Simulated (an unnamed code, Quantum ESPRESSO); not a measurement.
# Evanescent states of CaS, rock salt type, lattice constant set to 5.653 Å, part 3 of 3

How good a tunnel barrier is CaS, rock salt type, lattice constant set to 5.653 Å?

Quantum ESPRESSO 7.5; plane-wave DFT, PBEsol, GBRV ultrasoft pseudopotentials; cross-check by the unnamed code with PAW datasets.

So far. Step 2 (Ground state): The run needed 9 iterations to bring the estimated error under 1e-09 Ry.

### 4. Complex bands with pwcond.x, with epsproj = 0.01

Level of this step: complex band structure by pwcond; plane-wave DFT, PBEsol, GBRV ultrasoft pseudopotentials (Quantum ESPRESSO).

How much does a setting matter? One run is repeated with a change.

File cbs.w.in:

```
&inputcond
  outdir = './out'
  prefixl = 'scf'
  band_file = 'cbs.w'
  ikind = 0
  ewind = 4.0
  epsproj = 0.01
  nz1 = 7
  energy0 = 6.9
  denergy = -0.23
/
4
  0.00000000 0.00000000 1.00000000
  0.50000000 0.00000000 1.00000000
  0.50000000 0.50000000 1.00000000
  0.25000000 0.00000000 1.00000000
40
```

Started as:

```bash
$ OMP_NUM_THREADS=1 mpirun -n 2 pwcond.x -in cbs.w.in > cbs.w.out
```

Numbers of over 12 decimals in the logs are rounded to 6 here.

What it wrote:

```text
[banner, memory and clock lines left out]
Program PWCOND v.7.5 starts
[citation notice left out]

[...]
./out/scf.save/

     IMPORTANT: XC functional enforced from input :
     Exchange-correlation= PBESOL
                           (   1   4  10   8   0   0   0)
     Any further DFT definition will be discarded
     Please, verify this is what you really want

     Check: negative core charge=   -0.000001
     Reading collected, re-writing distributed wavefunctions

===== INPUT FILE containing the left lead =====

     GEOMETRY:

     lattice parameter (alat)  =       7.5538  a.u.
     the volume                =     609.5419 (a.u.)^3
     the cross section         =      57.0592 (a.u.)^2
     l of the unit cell        =       1.4142 (alat)
     number of atoms/cell      =            4
     number of atomic types    =            2

     crystal axes: (cart. coord. in units of alat)
               a(1) = (  1.0000  0.0000  0.0000 )
               a(2) = (  0.0000  1.0000  0.0000 )
               a(3) = (  0.0000  0.0000  1.4142 )

   Cartesian axes

     site n.     atom                  positions (alat units)
          1        Ca     tau(  1)=(  0.0000  0.0000  1.4142  )
          2        S      tau(  2)=(  0.5000  0.5000  1.4142  )
          3        Ca     tau(  3)=(  0.5000  0.5000  0.7071  )
          4        S      tau(  4)=(  0.0000  0.0000  0.7071  )

     nr1s                      =           32
     nr2s                      =           32
     nr3s                      =           45
     nr1sx                     =           32
     nr2sx                     =           32
     nr3sx                     =           45
     nr1                       =           36
     nr2                       =           36
     nr3                       =           50
     nr1x                      =           36
     nr2x                      =           36
     nr3x                      =           50

 _______________________________
  Radii of nonlocal spheres:

     type       ibeta     ang. mom.          radius (alat units)
       Ca         1         0                    0.2664
       Ca         2         0                    0.2664
       Ca         3         1                    0.2664
       Ca         4         1                    0.2664
       Ca         5         2                    0.2664
       Ca         6         2                    0.2664
       S          1         0                    0.1996
       S          2         0                    0.1996
       S          3         1                    0.1996
       S          4         1                    0.1996
       S          5         2                    0.1996
       S          6         2                    0.1996
----- General information -----

----- Complex band structure calculation -----

     nrx                       =           32
     nry                       =           32
     nz1                       =            7

     energy0               =         6.9E+00
     denergy               =        -2.3E-01
     nenergy               =         40
     ecut2d                =         4.0E+01
     ewind                 =         4.0E+00
     epsproj               =         1.0E-02

     number of k_|| points=    4
                       cryst. coord.
        k(    1) = (   0.0000000   0.0000000), wk =   0.2500000
        k(    2) = (   0.5000000   0.0000000), wk =   0.2500000
        k(    3) = (   0.5000000   0.5000000), wk =   0.2500000
        k(    4) = (   0.2500000   0.0000000), wk =   0.2500000
----- Information about left lead -----

     nocros                   =           36
     noins                    =           36
     norb                     =          108
     norbf                    =          108
     nrz                      =           45

      iorb      type   ibeta   ang. mom.   m       position (alat)
        1        1       1        0        1   taunew(   1)=(  0.0000  0.0000  0.0000)
        2        1       2        0        1   taunew(   2)=(  0.0000  0.0000  0.0000)
[...]
108        2       6        2        5   taunew( 108)=(  0.5000  0.5000  1.4142)
 ngper, shell number =          177          27
 ngper, n2d =          177          40
---  E-Ef =    6.9000000  k =    0.0000000   0.0000000
---  ie =          1  ik =          1
 Nchannels of the left tip =            3
 Right moving states:
   k1(2pi/a)   k2(2pi/a)   E-Ef (eV)
  -0.0616094   0.0000000   6.9000000
  -0.0616094   0.0000000   6.9000000
   0.3388621   0.0000000   6.9000000
 Left moving states:
   k1(2pi/a)   k2(2pi/a)   E-Ef (eV)
   0.0616094   0.0000000   6.9000000
   0.0616094   0.0000000   6.9000000
  -0.3388621   0.0000000   6.9000000

---  E-Ef =    6.6700000  k =    0.0000000   0.0000000
---  ie =          2  ik =          1
 Nchannels of the left tip =            3
 Right moving states:
   k1(2pi/a)   k2(2pi/a)   E-Ef (eV)
  -0.3038786   0.0000000   6.6700000
  -0.3038786   0.0000000   6.6700000
   0.3163895   0.0000000   6.6700000
 Left moving states:
   k1(2pi/a)   k2(2pi/a)   E-Ef (eV)
   0.3038786  -0.0000000   6.6700000
   0.3038786  -0.0000000   6.6700000
  -0.3163895   0.0000000   6.6700000
[... further energies and points left out ...]
---  E-Ef =   -1.8400000  k =    0.2500000   0.0000000
---  ie =         39  ik =          4
 Nchannels of the left tip =            2
 Right moving states:
   k1(2pi/a)   k2(2pi/a)   E-Ef (eV)
   0.0789343   0.0000000  -1.8400000
  -0.2306372  -0.0000000  -1.8400000
 Left moving states:
   k1(2pi/a)   k2(2pi/a)   E-Ef (eV)
  -0.0789343   0.0000000  -1.8400000
   0.2306372  -0.0000000  -1.8400000

---  E-Ef =   -2.0700000  k =    0.2500000   0.0000000
---  ie =         40  ik =          4
 Nchannels of the left tip =            1
 Right moving states:
   k1(2pi/a)   k2(2pi/a)   E-Ef (eV)
  -0.3046548  -0.0000000  -2.0700000
 Left moving states:
   k1(2pi/a)   k2(2pi/a)   E-Ef (eV)
   0.3046548  -0.0000000  -2.0700000

[...]
```

The changed values were drawn from a wide range, not chosen for quality; the comparison shows what they did here together.

Beside the run it was changed from:

```csv
quantity,this run,unchanged run,difference
peak of the smallest κ at the zone centre (Å⁻¹),0.223,0.222,0.0010
"peak of the smallest κ at (1/2, 0) (Å⁻¹)",0.556,0.556,0
"peak of the smallest κ at (1/2, 1/2) (Å⁻¹)",0.273,0.273,0
```

The physical values in this table move by up to 0.45 %.

### 5. Cross-check with the unnamed code

As a check, the same structure is run in the unnamed code.

Level of this step: plane-wave DFT, PBEsol, unnamed-code PAW (unnamed code).

File input.yaml:

```yaml
crystal:
  lattice:
    - [3.997274634, 0.0, 0.0]
    - [0.0, 3.997274634, 0.0]
    - [0.0, 0.0, 5.653]
  atoms:
    - { symbol: Ca, position: [0.0, 0.0, 0.0] }
    - { symbol: S, position: [0.5, 0.5, 0.0] }
    - { symbol: Ca, position: [0.5, 0.5, 0.5] }
    - { symbol: S, position: [0.0, 0.0, 0.5] }
kpoints:
  mp_grid: { grid: [6, 6, 6] }
hamiltonian:
  xc: pbesol
scf:
  occupations: { method: fixed }
  convergence: { dr2_threshold: 1.0e-09 }
output:
  transmission:
    leads: [[0, 0]]
    kpoints: [[0, 0], [0.5, 0], [0.5, 0.5], [0.25, 0]]
    e_range: [-2.07, 6.9]
    de: 0.23
```

Started as:

```bash
$ dft run input.yaml --threads 2 --pin off --max-ram 4096MiB --backend cpu --events-out ev --progress --plain --runs-dir out
```

What it wrote:

```text
Engine: dft, aarch64-unknown-linux-gnu
Pseudopotentials: kind: paw
Pseudopotential: Ca, paw, valence charge 10, recommended cutoff 420 eV (normal), Ca.paw
Pseudopotential: S, paw, valence charge 6, recommended cutoff 420 eV (normal), S.paw
Functional definition: PBEsol
  exchange = pbesol_x
  correlation = pbesol_c
Crystal: 4 atoms, lattice volume = 90.325 Å³
Basis set: ecut = 420 eV, 1787 PW (Γ)
Bands: 20, of which v1, the nominal top of the filled ones, is band 16 counted from 1 (15 counted from 0)
Symmetry: 32 space group operations
Space group: Fm-3m (ITA 225), of the structure as read, at distance tolerance 4.5e-5 Å
k-points: 40 of 216
Non-local potential: Ca, projectors of the file, l = 0: 3, l = 1: 2, l = 2: 2
Non-local potential: S, projectors of the file, l = 0: 2, l = 1: 2, l = 2: 2
PAW form: soft (Blöchl's): semilocal exchange-correlation on the pseudo side does not see the compensation charge
PAW frozen core: Ca, regenerated for the run's functional, and the local potential with it (the file was generated under x = pbe(κ = 0.804, μ = 0.219515), c = pbe(β = 0.066725))
PAW frozen core: S, regenerated for the run's functional, and the local potential with it (the file was generated under x = pbe(κ = 0.804, μ = 0.219515), c = pbe(β = 0.066725))
PAW one-centre angular grid: Ca, 110 points (default); XC on 64 Gauss nodes
PAW one-centre angular grid: S, 110 points (default); XC on 64 Gauss nodes
Initial density: superposition of atomic densities (neutral atoms: chi_scale 0, normalization atom), corrected by the library's trained network
Initial wavefunctions: pseudopotential atomic-orbital guess
Functional: x = pbesol(κ = 0.804, μ = 0.123457), c = pbesol(β = 0.046)
SCF iter   1: F=—  HF=-5366.113291 eV  |F-HF|=—  |Δ(HF+E_count)|=         —  Δρ=4.19e-3  dr2=2.56e-2  ethr=1.77e-3  ⟨swp⟩=4.4  Hψ=3482  notcnv=0  defer=60
preconditioner: auto → Resta (q_TF=auto, 2.295 Å⁻¹)  ε∞=2.8  [insulator: Δε(μ)=2.099 eV  Ē_g=15.484 eV  n_scr=20 (ndim 8)  ℏωp=20.7 eV  f_vac=0.000  ε∞_Penn≈2.8]
SCF iter   2: F=—  HF=-5366.106076 eV  |F-HF|=—  |Δ(HF+E_count)|=   7.21e-3  Δρ=1.68e-3  dr2=3.41e-3  ethr=8.01e-5  ⟨swp⟩=2.0  Hψ=1432  notcnv=0  defer=76
SCF iter   3: F=—  HF=-5366.105400 eV  |F-HF|=—  |Δ(HF+E_count)|=   6.76e-4  Δρ=4.39e-4  dr2=1.19e-4  ethr=1.07e-5  ⟨swp⟩=2.0  Hψ=1191  notcnv=0  defer=76
SCF iter   4: F=—  HF=-5366.105444 eV  |F-HF|=—  |Δ(HF+E_count)|=   4.46e-5  Δρ=7.88e-5  dr2=8.98e-6  ethr=3.72e-7  ⟨swp⟩=3.0  Hψ=1558  notcnv=0  defer=60
SCF iter   5: F=—  HF=-5366.105444 eV  |F-HF|=—  |Δ(HF+E_count)|=   5.55e-8  Δρ=4.44e-5  dr2=2.62e-6  ethr=2.81e-8  ⟨swp⟩=2.2  Hψ=1394  notcnv=0  defer=35
SCF iter   6: F=—  HF=-5366.105442 eV  |F-HF|=—  |Δ(HF+E_count)|=   2.28e-6  Δρ=1.11e-5  dr2=1.61e-7  ethr=8.18e-9  ⟨swp⟩=2.7  Hψ=1286  notcnv=0  defer=24
SCF iter   7: F=—  HF=-5366.105442 eV  |F-HF|=—  |Δ(HF+E_count)|=   3.51e-8  Δρ=1.44e-6  dr2=3.08e-9  ethr=5.02e-10  ⟨swp⟩=2.7  Hψ=1347  notcnv=0  defer=25
SCF iter   8: F=-5366.105442 eV  HF=-5366.105442 eV  |F-HF|=4.27e-11  |Δ(HF+E_count)|=  4.68e-10  Δρ=1.77e-7  dr2=5.01e-11  ethr=3.13e-12  ⟨swp⟩=7.3  Hψ=3614  notcnv=0
SCF 1 converged in 8 iterations: F = -5366.105442 eV  dr2 = 5.01e-11
  greatest PAW one-centre occupation: 0.995 electrons in one spin orbital (limit 2), on the Ca atom at site 2 (counted from 0), in its partial waves of l = 0
transmission: 9 of 36 steps passed
transmission: 18 of 36 steps passed
transmission: 27 of 36 steps passed
transmission: 36 of 36 steps passed
SCF converged after 8 iterations
Free energy (F): -5366.105442 eV
Harris-Foulkes:  -5366.105442 eV  (|F-HF|=4.27e-11)
Internal energy: -5366.105442 eV  (E = F + TS)
E sigma→0 (E₀):  -5366.105442 eV
Fermi energy:    6.118953 eV
--- Per-component energies (eV) ---
  E_band       = -262.134754
  E_kinetic    = 772.466053
  E_local      = -1627.536774  (includes V_loc(G=0)·N_el)
  E_nonlocal   = 185.790175
  E_hartree    = 532.945656
  E_xc         = -466.704726
  E_vxc        = -519.110991  (∫ρ·V_xc dr)
  E_paw        = -2842.007724  (= ΣΔE_a)
  E_vpaw       = -139.634638  (= ΣTr[D̂ρ^β])
  E_aug_tail   = -0.000008  (compensation charges beyond the density's cutoff)
  E_ewald      = -1921.419581
  E_core_change = 0.361487  (= ΣΔE_core)
  E_smearing   = -0.000000  (= −TS)
  E_closure    = -0.000000  (closes the sum)
  Σ components = -5366.105442   (vs F -5366.105442, Δ=0.00e0)
--- Band table (eV; the first three rows and the last of 40) ---
  k-point 0: bands = [... 12 lower, 5.2823, 6.1189, 6.1189, 6.1190, 8.3041, 10.1989, 10.1989, 10.1989]
  k-point 1: bands = [... 12 lower, 5.3099, 5.6192, 6.0145, 6.0145, 8.3970, 10.0151, 10.4762, 10.4762]
  k-point 2: bands = [... 12 lower, 5.3991, 5.3991, 5.7860, 5.7860, 8.6672, 9.5776, 10.8593, 11.0426]
  k-point 39: bands = [... 12 lower, 4.2561, 4.2561, 4.4977, 4.4977, 10.8892, 10.8892, 10.8892, 10.8892]
--- Transmission ---
  basis      : 137 plane waves across, 9 finite elements along
  points     : 4, as listed
  energies   : 40 from -2.070000 to 6.900000 eV about the Fermi level, 0.230000 eV apart; the leads are filled to 1.092530 eV, and channels, transmission and decay are at 1.150000 eV
  crystal 0  : Ca2S2, at the sites [0, 0], period 5.6530 Å: whole cells are its period
    offset         : up to 0.0000 Å between an atom of the period and one for which it stands
    channels       : 0.000000e0 a spin
    conductance    : none, the energies end too early or step too widely for 300 K: set another output.transmission.e_range or a lower de, or, where they end at an eighth of basis.ecutwfc, a higher one
    slowest decay  : 0.2046 /Å at (0.0000, 0.0000)
```

Elapsed: 38 s, on 2 threads; peak memory 0.4 GiB.

Numbers from this step:

```
free energy                                      : -5366.1054 eV
gap by band count                                : 2.185 eV
symmetry operations                              : 32
slowest decay at the grid energy nearest mid-gap : 0.2046 Å⁻¹
peak of the smallest κ at the zone centre        : 0.2222 Å⁻¹
peak of the smallest κ at (1/2, 0)               : 0.5563 Å⁻¹
peak of the smallest κ at (1/2, 1/2)             : 0.2725 Å⁻¹
peak of the smallest κ at (1/4, 0)               : 0.3888 Å⁻¹
valence top, on the run's zero                   : 6.119 eV
```

K across = (0, 0) in the cell's reciprocal vectors; values within 0.0025 1/Å of each other count once, columns are sorted by size at each energy, a dash where no further value was kept. Table of Im kz of the slowest decaying states by energy, zero at the highest filled level of the SCF mesh:

| energy (eV) | decay 1 (Å⁻¹) | decay 2 (Å⁻¹) | decay 3 (Å⁻¹) |
| --- | --- | --- | --- |
| -2.07 | 0.321 | 0.901 | 1.15 |
| -1.38 | 0.434 | 0.746 | 1.06 |
| -0.69 | 0.476 | 0.827 | 0.963 |
| 0.00 | 9.5e-4 | 0.494 | 0.848 |
| 0.69 | 0.174 | 0.355 | 0.497 |
| 1.38 | 0.214 | 0.404 | 0.491 |
| 2.07 | 0.204 | 0.223 | 0.396 |
| 2.76 | 0.209 | 0.349 | 0.452 |
| 3.45 | 0.169 | 0.258 | 0.420 |
| 4.14 | 0.101 | 0.324 | 0.377 |
| 4.83 | 0.320 | 0.736 | - |
| 5.52 | 0.232 | 0.397 | 0.659 |
| 6.21 | 0.134 | 0.434 | 0.477 |
| 6.90 | 0.202 | 0.219 | 0.446 |

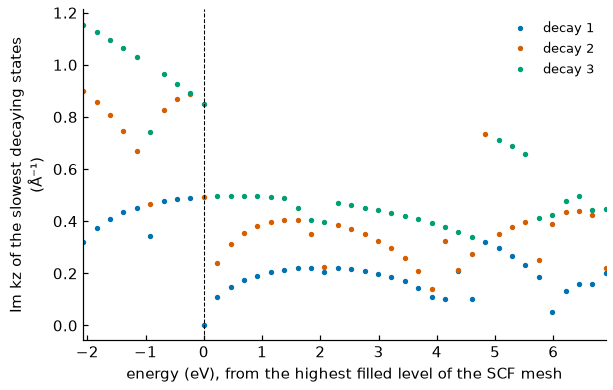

Im kz of the slowest decaying states, plotted against energy.

K across = (0, 0) in the cell's reciprocal vectors. Re kz of states that move upwards against energy, zero at the highest filled level of the SCF mesh:

```
energy (eV)  channel 1 (Å⁻¹)  channel 2 (Å⁻¹)  channel 3 (Å⁻¹)  channel 4 (Å⁻¹)  channel 5 (Å⁻¹)
      -2.07            0.549                -                -                -                -
      -0.92           -0.273                -                -                -                -
       0.00                -                -                -                -                -
       0.92                -                -                -                -                -
       2.07                -                -                -                -                -
       2.99           -0.546                -                -                -                -
       3.91           -0.178                -                -                -                -
       5.06            0.145            0.370            0.370            0.493            0.510
       5.98           -0.540           -0.540           -0.212            0.277                -
```

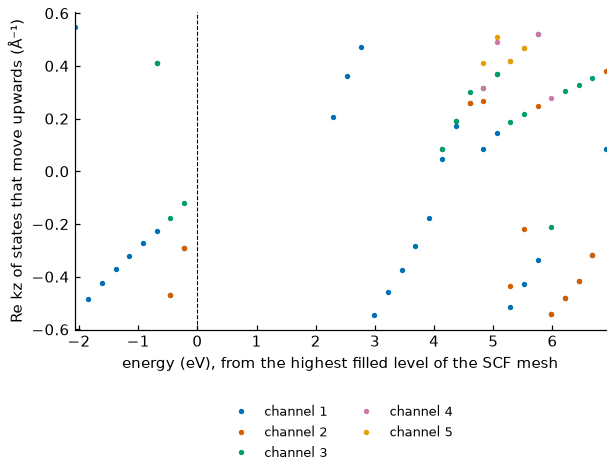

Re kz of states that move upwards, plotted against energy.

K across = (1/2, 0) in the cell's reciprocal vectors; values within 0.0025 1/Å of each other count once, columns are sorted by size at each energy, a dash where no further value was kept. The Im kz of the slowest decaying states by energy, zero at the highest filled level of the SCF mesh:

```csv
energy (eV),decay 1 (Å⁻¹),decay 2 (Å⁻¹),decay 3 (Å⁻¹)
-2.07,0.218,0.764,0.777
-0.92,0.455,0.469,-
0.00,0.545,0.665,1.45
0.92,0.555,0.690,1.35
2.07,0.522,0.655,1.21
2.99,0.464,0.594,1.09
3.91,0.364,0.498,0.943
5.06,0.273,0.702,1.45
5.98,0.129,0.194,1.33
```

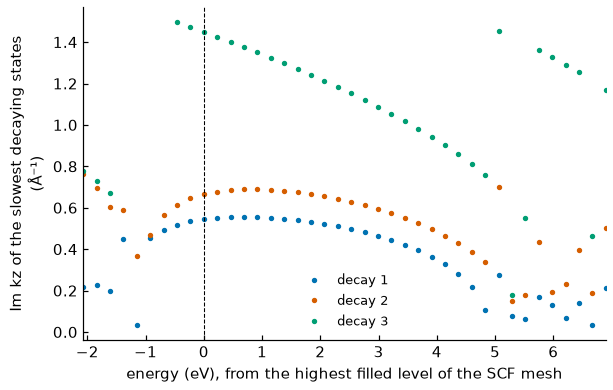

Im kz of the slowest decaying states, plotted against energy.

K across = (1/2, 1/2) in the cell's reciprocal vectors; values within 0.0025 1/Å of each other count once, columns are sorted by size at each energy, a dash where no further value was kept. Table of Im kz of the slowest decaying states by energy, zero at the highest filled level of the SCF mesh:

| energy (eV) | decay 1 (Å⁻¹) | decay 2 (Å⁻¹) | decay 3 (Å⁻¹) |
| --- | --- | --- | --- |
| -2.07 | 0.269 | 1.16 | - |
| -1.38 | 1.18 | - | - |
| -0.69 | 0.136 | 1.18 | - |
| 0.00 | 0.259 | 0.278 | 1.17 |
| 0.69 | 0.269 | 0.329 | 1.15 |
| 1.38 | 0.225 | 0.350 | 1.12 |
| 2.07 | 0.0932 | 0.354 | 1.09 |
| 2.76 | 0.343 | 1.05 | 1.14 |
| 3.45 | 0.321 | 1.00 | 1.02 |
| 4.14 | 0.284 | 0.886 | 0.951 |
| 4.83 | 0.226 | 0.703 | 0.888 |
| 5.52 | 0.101 | 0.394 | 0.812 |
| 6.21 | 0.179 | 0.717 | 1.04 |
| 6.90 | 0.0810 | 0.142 | 0.463 |

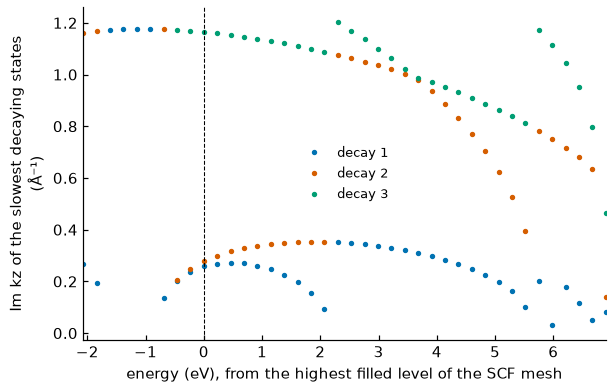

Im kz of the slowest decaying states against energy.

K across = (1/4, 0) in the cell's reciprocal vectors; values within 0.0025 1/Å of each other count once, columns are sorted by size at each energy, a dash where no further value was kept. Table of Im kz of the slowest decaying states by energy, zero at the highest filled level of the SCF mesh:

| energy (eV) | decay 1 (Å⁻¹) | decay 2 (Å⁻¹) | decay 3 (Å⁻¹) |
| --- | --- | --- | --- |
| -2.07 | 0.0387 | 0.834 | 0.850 |
| -0.92 | 0.233 | 0.675 | 0.745 |
| 0.00 | 0.321 | 0.427 | 0.585 |
| 0.92 | 0.385 | 0.514 | 0.552 |
| 2.07 | 0.372 | 0.494 | 0.505 |
| 2.99 | 0.313 | 0.420 | 0.627 |
| 3.91 | 0.169 | 0.278 | 0.515 |
| 5.06 | 0.249 | 0.409 | 0.526 |
| 5.98 | 0.229 | 0.284 | 0.339 |

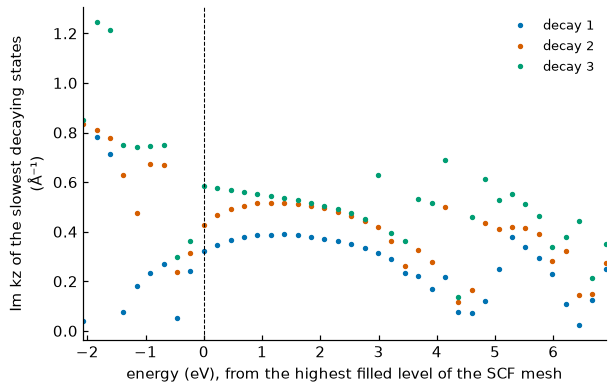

Im kz of the slowest decaying states against energy.

### 6. Worked from the printed numbers

T falls as exp(−2κd). With κ = 0.202 1/Å, 10 Å of barrier pass exp(−2 × 0.202 × 10) = 0.018 of that channel, interfaces aside.

### 7. Results

```json
{
  "gap on the SCF mesh": "2.19 eV",
  "smallest κ at mid-gap among the four k points, at the zone centre": "0.202 Å⁻¹",
  "peak of the smallest κ in the stop band at the zone centre": "0.222 Å⁻¹",
  "peak of the smallest κ in the stop band at (1/2, 0)": "0.556 Å⁻¹",
  "peak of the smallest κ in the stop band at (1/2, 1/2)": "0.273 Å⁻¹",
  "peak of the smallest κ in the stop band at (1/4, 0)": "0.389 Å⁻¹",
  "energy of the peak at the zone centre, over the highest filled level": "1.84 eV",
  "peak at the zone centre by the unnamed code": "0.222 Å⁻¹"
}
```

**Reading.** With a gap of 2.19 eV on the mesh, the smallest κ at mid-gap among the four k points, at the zone centre is 0.202 Å⁻¹ (PBEsol, GBRV ultrasoft). For a barrier with the Fermi level at mid-gap the slowest state found, at the zone centre, loses a factor of ten in probability every 5.7 Å or so. Stop bands away from the zone centre are mostly wider than the gap, so their peaks can lie above the conduction bottom. At the zone centre pwcond's peak is 0.222 and the unnamed code's 0.222 1/Å, 0 % apart. The cell is the a/√2 one, turned by 45°, with two primitive cells, so X along [001] folds onto kz = 0. A semilocal gap is too small, often by a third to a half and by more in narrow-gap crystals, so real barriers decay faster.

[Logs are printed without paths, hosts, clocks, repeated set-up lines and the standing remarks that a program may print on its own settings, such as how far it seeks lower states.]

[Hosts, paths, dates, database ids (printed as entryN), source tags and the programs' standing remarks are cut or masked in the printed files.]

[Maps of the electrostatic potential energy from the unnamed code leave out the sawtooth potential of an applied field or a dipole correction, so their vacuum need not be flat; planar profiles and work functions include it.]
